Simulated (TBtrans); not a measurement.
# Conductance against thickness: layers of Pt in Ni(100), on the host's sites

Runs of layers of Pt in Ni(100), on the host's sites, by PBEsol in SIESTA and TBtrans, DZP basis; each point is a run of its own. The atoms stand where they were built, without relaxation. Spin–orbit coupling is left out.

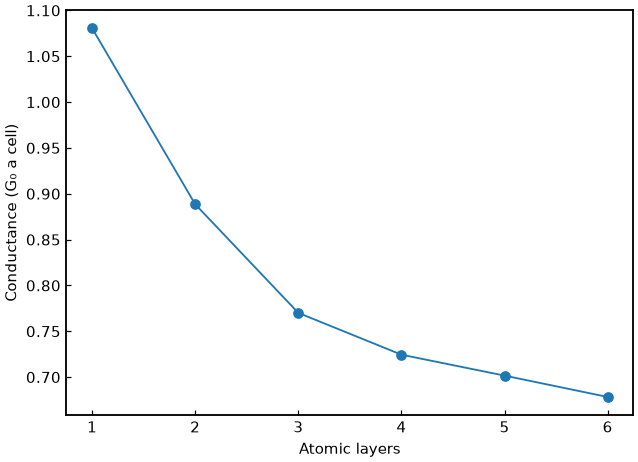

With one layer the conductance is 1.08 G₀ a cell, with six it is 0.678. In the plane the film is squeezed or stretched to the host's lattice.

| Atomic layers | Conductance (G₀ a cell) |
| --- | --- |
| 1 | 1.08 |
| 2 | 0.889 |
| 3 | 0.770 |
| 4 | 0.724 |
| 5 | 0.702 |
| 6 | 0.678 |

Values given without a source come from calculations.

Wall times in the study that this comes from, which may hold more runs than are used here (TBtrans, transmission, PBEsol, spin-polarised, k-mesh 10×10×2, basis DZP, transverse mesh 20×20), all on 4 MPI ranks of Arm Neoverse V1, shared host:

| formula | atoms | wall time |
| --- | --- | --- |
| Ni13Pt | 14 | 4.3 min |
| Ni6Pt | 14 | 4.2 min |
| Ni13Pt3 | 16 | 4.4 min |
| Ni3Pt | 16 | 4.4 min |
| Ni13Pt5 | 18 | 4.4 min |
| Ni2Pt | 18 | 4.4 min |

Each time is that of one step. Some steps read the files of earlier runs, which need not all be listed here.
